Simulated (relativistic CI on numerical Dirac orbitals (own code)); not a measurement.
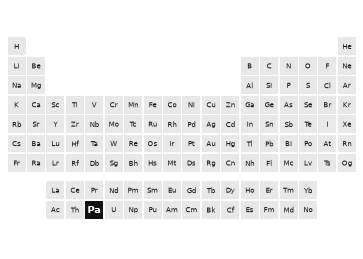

*The place of protactinium in the periodic table.*

# Pa⁸⁺: relativistic CI calculation

System: Pa⁸⁺.
Method: Dirac-Coulomb-Breit CI, KLI orbitals optimised for each configuration, model QED (radiative potential, 1s self-energy scaled to tabulated hydrogen-like ionisation energies), numerical settings as typed (relativistic CI on numerical Dirac orbitals, in-house).

## Input
```
atom Pa  Z=91  charge=8  electrons=83
nucleus A=231  rms_radius_fm=5.6995
hamiltonian dirac-coulomb  breit=on  qed=on  c_scale=1
orbitals kli  potential=per-configuration
slater_scale 1
correlation none
mixing on
grid step=0.0125 r_max=28.8
scf mixing=0.4 start=green max_iterations=1 tolerance=2e-08 node_fill=0.05
configurations
  [Xe] 4f14 5d10 6s2 6p3
  [Xe] 4f14 5d10 5f2 6s2 6p
  [Xe] 4f14 5d10 5f 6s2 6p2
  [Xe] 4f14 5d10 6s 6p4
  [Xe] 4f14 5d10 6s2 6p2 6d
end
```

The run was one of a batch that the task file lists, launched with:
```bash
python <driver script> task.json out
```

The program writes its results to a structured record and prints no log; tables and figures of this report are taken from that record.

## What the run reported

| quantity | value |
| --- | --- |
| outcome | not converged |
| hardware | 1 CPU thread, shared host |

## What went wrong

One thing in this input was made wrong on purpose: iterations. The run did not meet its convergence test, so its last values are not results. To bear in mind: SCF of 1s2 2s2 2p6 3s2 3p6 3d10 4s2 4p6 4d10 4f14 5s2 5p6 5d10 6s2 6p3 did not converge.
